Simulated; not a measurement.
Single-point calculation, with input and output: O2 (charge +1)

The run: single-point calculation of O2, charge +1, multiplicity 2. Method and program: UKS B3LYP-D4/def2-QZVPP.

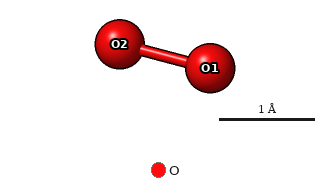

*The structure (ball-and-stick view, seen at an oblique angle; atoms are numbered from 1 in the order of the input).*

Bond lengths as drawn: O–O 1.05 Å.

**The input**
```yaml
crystal:
  periodic: [false, false, false]
  atoms:
    - { symbol: O, position_ang: [0.0, 0.0, 0.0] }
    - { symbol: O, position_ang: [0.0, 0.0, 1.0488] }
magnetization:
  spin_polarized: true
  initial_magnetization: 1
total_charge: 1
basis:
  gaussian: { orbitals: def2-QZVPP.json }
hamiltonian:
  xc: { name: B3LYP }
  dispersion: d4
```

Machine: 2 threads of Intel Xeon @ 2.50GHz (Skylake/Cascade Lake), 189 GiB of memory available, shared host.

Command:
```bash
dft run input.yaml --threads 2 --pin off --max-ram 5120MiB --backend cpu --events-out ev --progress --plain --runs-dir out
```

**The program's output**
```
Engine: dft, x86_64-unknown-linux-gnu
Functional definition: B3LYP
  parameter a0 = 0.2
  parameter ax = 0.72
  parameter ac = 0.81
  exchange = (1 - a0 - ax)*slater_x + ax*b88_x + a0*exact_x
  correlation = (1 - ac)*vwn_rpa_c + ac*lyp_c
356 factors; their error is unknown
mean field evaluation 1: about -4077.8418 eV, gradient 2.7e1 eV
mean field evaluation 2: about -4079.0330 eV, gradient 1.7e1 eV
mean field evaluation 4: about -4079.7918 eV, gradient 1.6e-1 eV
mean field evaluation 8: about -4079.7942 eV, gradient 1.2e-3 eV
mean field -4079.79422308 eV, -149.9296723142 hartree, gradient 1.3e-5 eV, S^2 0.752424; 0 other end points of the search recorded, 0 dependent functions left out
reference -4079.79433995 eV, -149.9296766094 hartree; 8, 7 occupied and 106, 107 virtual orbitals, 356 factors
Total energy: -4079.80230516 eV, -149.9299693251 hartree
```

**Key numbers**

```csv
quantity,value
outcome,converged
total energy,−4079.8023 eV
mean-field energy,−4079.7943 eV
⟨S²⟩,0.752
SCF solution under orbital rotations,stable
wall time,1.3 s (CPU time 2.2 s)
peak memory,0.13 GiB
```
